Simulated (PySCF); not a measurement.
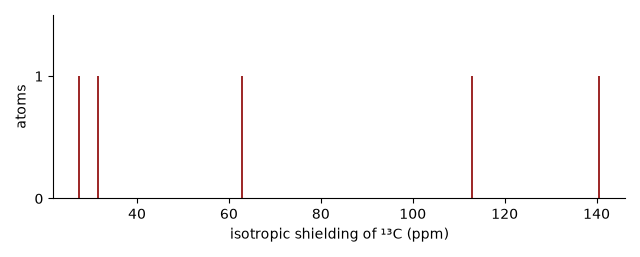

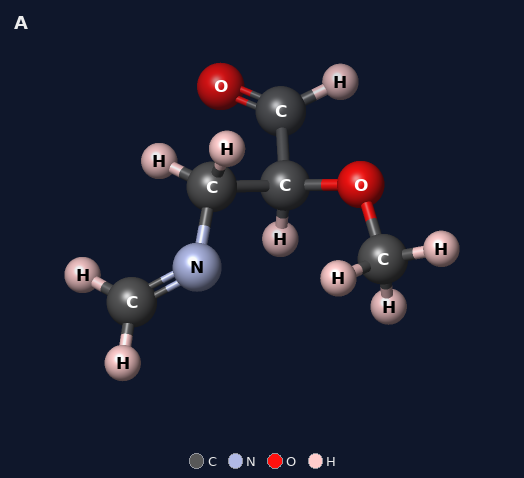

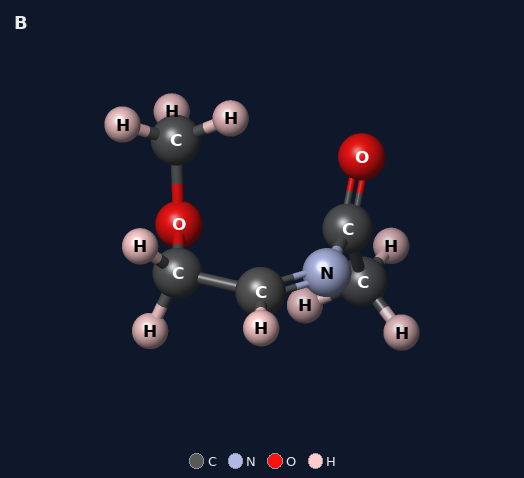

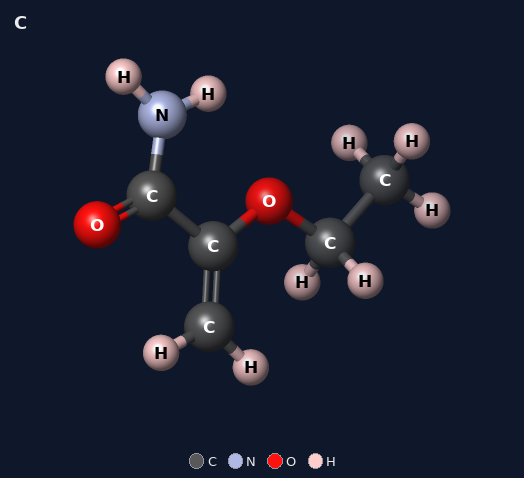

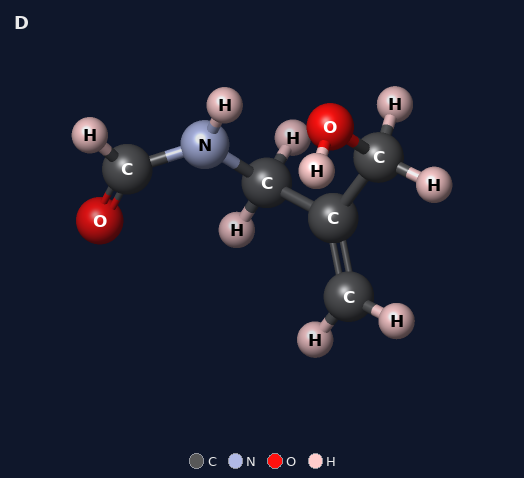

The sticks are computed shieldings of one of the molecules, for one fixed geometry (GFN2-xTB) with near-equal lines merged to their mean. Low shielding means a high chemical shift. Method: GIAO PBE0/pcSseg-1 NMR shielding, non-relativistic, gas phase (PySCF 2.14.0).

### Match the spectrum to a structure.

D, `C=C(CO)CNC=O`. Its 5 C atoms give lines at 27.4, 31.4, 62.9, 112.8, 140.6 ppm.

Timing: 4 timed runs behind this (PBE0/pcSseg-1 NMR shielding; inputs of 17 atoms) needed 25 to 33 s of wall time each, on one thread of Arm Neoverse V1 or Arm Neoverse V2. The hosts were shared, so the times are rough.
